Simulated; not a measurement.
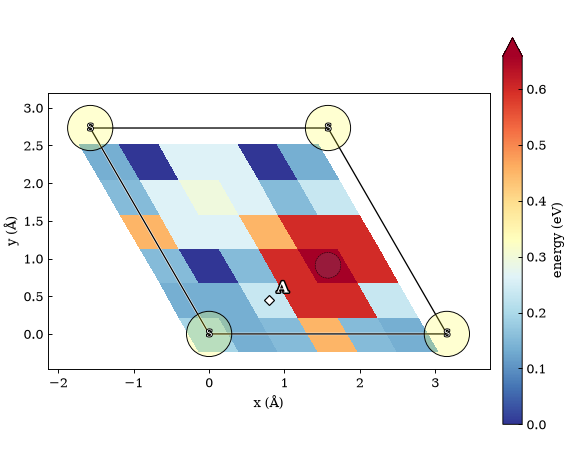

H on a two-dimensional sheet of MoS₂ of the 1H type (3 atoms of substrate and one adsorbate in a 1 × 1 cell). H is moved over the surface cell; relaxed at each place: the height of the adsorbate's atoms; substrate rigid; the origin of the map has the adsorbate above S2. Places are given modulo a cell vector. The map is drawn in real space over the plane of the surface. Grid: 6 × 6 points; 10 points were computed and 26 follow by symmetry. All energies are given in eV relative to the lowest grid point. Energies and slopes of some neighbouring points disagree (a jump in structure or state, or too coarse a mesh). At some places the adsorbate sinks to or below the level of the top layer. The magnetic moment jumps between some neighbouring points. With one adsorbate in each 1 × 1 cell, its nearest image is 3.2 Å away, so neighbouring adsorbates interact. These are results of DFT PBE+D3(BJ), scalar-relativistic, plane waves, PAW, not measurements. Settings: cutoff 420 eV, k-mesh 9×9×1, gaussian smearing 0.05 eV, spin-polarised.

The picture shows one coloured cell a grid point, labelled circles for the atoms of the top layer and small ones for the second layer, the outline of one cell of the plane, one colour for all values above the top of the scale, the point A.

Question: Which way does the force act at A, and how strong is it?

Answer: A, at (2/6, 1/6) of the cell vectors, is not a stationary point. The computed force is 0.43 eV/Å in the plane, pointing down and left in the picture (components −0.37 and −0.22 eV/Å).

PAW datasets: the set soft_1.

Time and hardware: a run of the calculation behind this (4 atoms in its input) needed 49 min of wall time on one thread of Arm Neoverse N1. Launch command: `dft run input.yaml --threads 1 --pin off --max-ram 3072MiB --backend cpu --events-out ev --progress --plain --runs-dir out`. The host was shared with other jobs. The program was a development build.
